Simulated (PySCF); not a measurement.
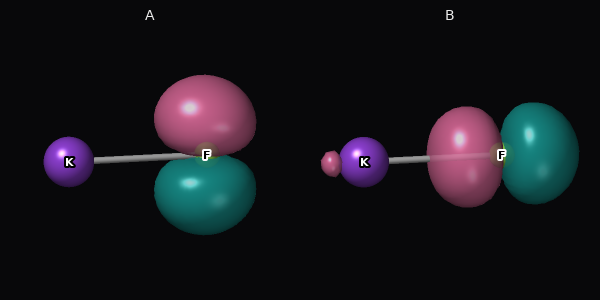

Figure 1: KF. Two frontier orbitals, each drawn at the value that holds 80 % of its norm (teal and pink are the two phases), in no order; of a degenerate pair one member is drawn.

These are results of PySCF 2.14.0, PBE0/aug-pcseg-1, non-relativistic, at a bond length of 2.182 Å, not measurements.

> Label each orbital by symmetry, say whether it is occupied, and order them by energy.

Orbital B: σ, occupied, −6.63 eV; mainly on F (95 %).
Orbital A: π, occupied, −6.58 eV; mainly on F (100 %).
